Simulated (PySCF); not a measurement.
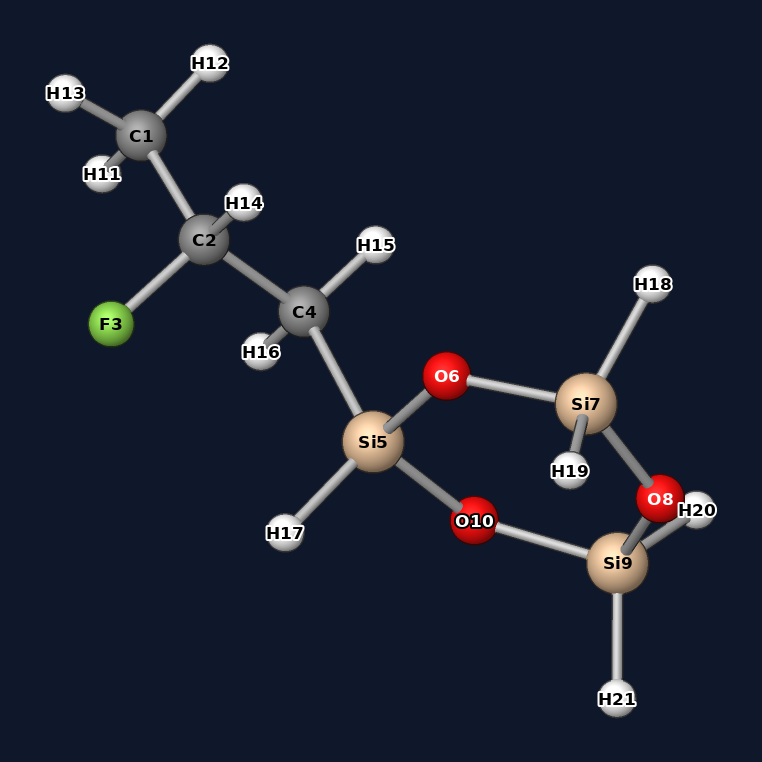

The questions are on isotropic NMR shieldings of the Si atoms. The computed structure is the end point of a GFN2-xTB optimisation. No frequency run is at hand to confirm it as a minimum. Properties computed with GIAO PBE0/pcSseg-1 NMR shielding, non-relativistic, gas phase (PySCF 2.14.0).

Give the isotropic NMR shieldings of the Si atoms atom by atom.

| atom | σ (ppm) |
| --- | --- |
| Si5 | 376.7 |
| Si7 | 387.8 |
| Si9 | 388.0 |

The geometry is semi-empirical. Around Si such bond lengths and angles can be off by a tenth of an ångström or more and by several degrees, and values that hang on the shape move with them.

Run time: the PBE0/pcSseg-1 NMR shielding run behind this (21 atoms in its input) needed 64 s of wall time on one thread (processor not recorded).
